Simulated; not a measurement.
# Charge states of Ag_B in BN

Ag on a B site (Ag_B) in BN (F4̄3m), in a supercell of 128 atoms, by r²SCAN. Formation energies are given with chemical potentials of the pure elements. For B that is the B-rich limit. Other conditions shift all charge states alike, by an amount that depends on the compounds of Ag too. The solid line is the lowest formation energy, dotted lines continue each charge state, and the slope is the charge.

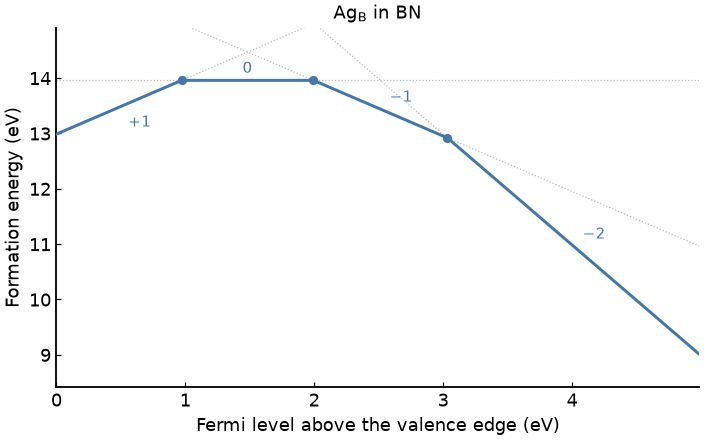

As the Fermi level rises through the gap, the lowest state goes +1 → 0 → −1 → −2. The transition levels are ε(+1/0) = 0.97 eV, ε(0/−1) = 1.99 eV and ε(−1/−2) = 3.03 eV, counted from the valence edge.

Charge states from +1 to −2 were run. The corrections for finite cell size reach 0.66 eV. The gap is 4.99 eV in r²SCAN, as a rule still less than the measured one. The chemical potential of Ag is that of the pure element; where a compound with the host's elements holds it more firmly, the true limit is lower, which raises all these energies alike and leaves the levels alone.

Values given without a source come from calculations.

Wall times in the study that this comes from, which may hold more runs than are used here, all on 4 threads of Arm Neoverse V2, shared host:

| run | level | formula | atoms | charge | k-mesh | cutoff | runs | wall time |
| --- | --- | --- | --- | --- | --- | --- | --- | --- |
| relaxation of atoms | r2SCAN | AgB63N64 | 128 | -2 | 1×1×1 | 500 eV | 1 | 2.8 min |
| relaxation of atoms | r2SCAN, spin-polarised | AgB63N64 | 128 | -1 | 1×1×1 | 500 eV | 1 | 8.8 min |
| relaxation of atoms | r2SCAN | AgB63N64 | 128 | 0 | 1×1×1 | 500 eV | 1 | 6.5 min |
| relaxation of atoms | r2SCAN, spin-polarised | AgB63N64 | 128 | 0 | 1×1×1 | 500 eV | 1 | 8.3 min |
| relaxation of atoms | r2SCAN, spin-polarised | AgB63N64 | 128 | +1 | 1×1×1 | 500 eV | 2 | 5.9 to 6 min each |
| relaxation of atoms | r2SCAN | BN | 128 | 0 | 1×1×1 | 500 eV | 1 | 59 s |
| SCF and bands | r2SCAN | BN | 2 | 0 | 13×13×13 | 500 eV | 2 | 1.8 s each |
| SCF, from a saved state | r2SCAN | AgB63N64 | 128 | -2 | 2×2×2 | 500 eV | 1 | 2.4 min |
| SCF, from a saved state | r2SCAN | AgB63N64 | 128 | 0 | 2×2×2 | 500 eV | 5 | 2.6 to 3.1 min each |
| SCF and fields at the nuclei, from a saved state | r2SCAN, spin-polarised | AgB63N64 | 128 | -1 | 2×2×2 | 500 eV | 1 | 6.4 min |
| SCF and fields at the nuclei, from a saved state | r2SCAN, spin-polarised | AgB63N64 | 128 | 0 | 2×2×2 | 500 eV | 1 | 6.4 min |
| SCF and fields at the nuclei, from a saved state | r2SCAN, spin-polarised | AgB63N64 | 128 | +1 | 2×2×2 | 500 eV | 2 | 5.4 to 5.5 min each |
| SCF | r2SCAN | BN | 128 | 0 | 2×2×2 | 500 eV | 1 | 68 s |
| place-levels (post-processing) | r2SCAN | AgB63N64 | 128 | 0 | – | – | 1 | 1.2 s |

Each time is that of one step. Some steps read the files of earlier runs, which need not all be listed here.
